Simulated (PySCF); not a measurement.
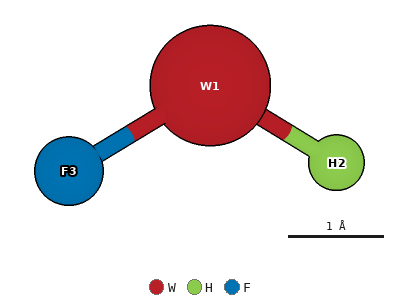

**Figure 1.** The input geometry (ball-and-stick view, seen at a tilt; atoms are numbered from 1 in the order of the input). Sticks mark near contacts. Bond lengths as drawn: F–W 1.84 Å and H–W 1.70 Å.

## Frequency calculation of WHF

- system: WHF
- method: UKS-based PBE0, W def2-TZVP with ECP60, H def2-TZVP, F def2-TZVP; non-relativistic Hamiltonian with a scalar-relativistic core potential; density fitting (PySCF 2.14.0)

## What the program printed
```
init E= -167.372089344786
  alpha nocc = 12  HOMO = -0.227715695474481  LUMO = -0.0875083335027103
  beta  nocc = 12  HOMO = -0.227690582115592  LUMO = -0.0875083335027103
  HOMO = -0.227690582116  LUMO = -0.0875083335027  gap/eV = 3.81455
cycle= 1 E= -167.372089344791  delta_E= -5.23e-12  |g|= 2.15e-06  |ddm|= 6.53e-06
  alpha nocc = 12  HOMO = -0.227716528421218  LUMO = -0.0875092355232034
  beta  nocc = 12  HOMO = -0.227691415975543  LUMO = -0.0875092355232034
  HOMO = -0.227691415976  LUMO = -0.0875092355232  gap/eV = 3.81455
Extra cycle  E= -167.372089344794  delta_E= -2.39e-12  |g|= 2.61e-06  |ddm|= 6.57e-06
converged SCF energy = -167.372089344794  <S^2> = 1.7645949  2S+1 = 2.8387285
```

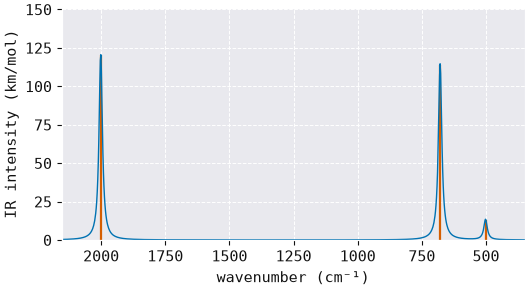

**Figure 2.** Harmonic infrared spectrum, unscaled: sticks (degenerate modes added up, dark ones marked on the axis) with a Lorentzian envelope of 16 cm⁻¹ full width, scaled to the tallest stick. 3 modes from 502 to 2002 cm⁻¹, none imaginary. The strongest line is at 2002 cm⁻¹ (120 km/mol). All modes, in cm⁻¹ (km/mol): 502 (13.3), 679 (114), 2002 (120).

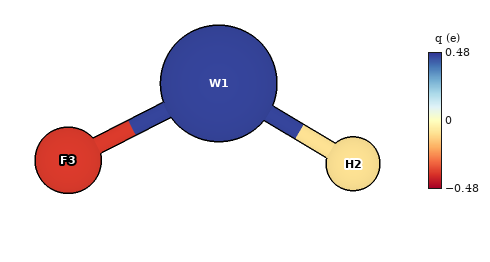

**Figure 3.** Mulliken charges, as the colour of each atom (ball-and-stick view, seen on its broad side; atoms are numbered from 1 in the order of the input). By element: W +0.45, H −0.09 and F −0.37 e.

This output came from the following input.

## Input
```python
from pyscf import gto, scf, dft
mol = gto.M(atom='''
W     -0.005242     0.081457    -0.147352
H      0.052612    -0.817582    -1.589947
F      0.046602    -0.724191     1.504929''',
    basis={'W': 'def2-TZVP', 'H': 'def2-TZVP', 'F': 'def2-TZVP'},
    ecp={'W': 'def2-TZVP'},
    charge=0, spin=0)
mf = dft.UKS(mol, xc='PBE0')
mf.grids.atom_grid = (75, 302)
aux = {'W': 'def2-universal-JKFIT', 'H': 'def2-universal-JKFIT', 'F': 'def2-universal-JKFIT'}
mf = mf.density_fit(auxbasis=aux)
mf.conv_tol = 1e-09
mf.diis_space = 10
mf.max_cycle = 60
mf.verbose = 4
mf.kernel()
```

The script is an equivalent of the set-up of the self-consistent field. The run itself was carried out by a driver, which started from the orbitals of the step before it where there was one and computed the further properties.

Command:
```bash
OMP_NUM_THREADS=2 python axn.py task.json out
```

## Summary

- outcome: converged
- total energy: −167.372089 hartree
- ⟨S²⟩: 1.765
- HOMO: −6.20 eV
- LUMO: −2.38 eV
- zero-point energy: 0.007249 hartree
- dipole moment: 1.65 D
- wavenumbers, lowest and highest: 502 and 2002 cm⁻¹
- hardware: 2 threads of Arm Neoverse V2, 24 GiB of memory available, shared host
- wall time: 46 s (CPU time 85 s)
- peak memory: 0.86 GiB

## Remarks

Checks after the run noted: the SCF density has lower symmetry than the nuclear frame; spin contamination. ⟨S²⟩ is 1.76 against 0.00 for a pure state: the solution is spin-contaminated.
